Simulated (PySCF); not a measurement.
```xyz
5
charge 0, multiplicity 1
Si    0.0000    0.0000    0.0001
H     0.0111   -0.0201    1.4930
H     1.4039    0.0116   -0.5080
H    -0.7117    1.2232   -0.4761
H    -0.7032   -1.2147   -0.5091
```

Describe the molecule in this file.

The molecule is SiH4. As SMILES it reads `[SiH4]`. Among its groups: Si–H bond. This geometry has Td symmetry. Coordination: 1 Si tetrahedral.

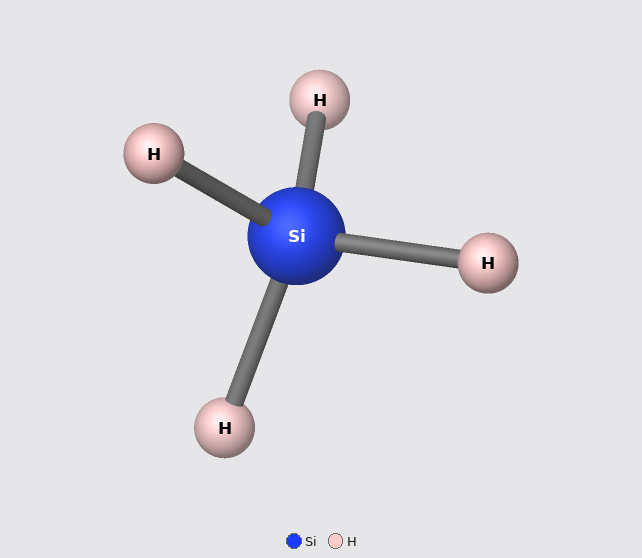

Figure made from data computed with PySCF.

The B3LYP/pcJ-1 indirect spin-spin coupling run behind this (5 atoms in its input) took 1.2 s (wall time) on one thread (processor not recorded).
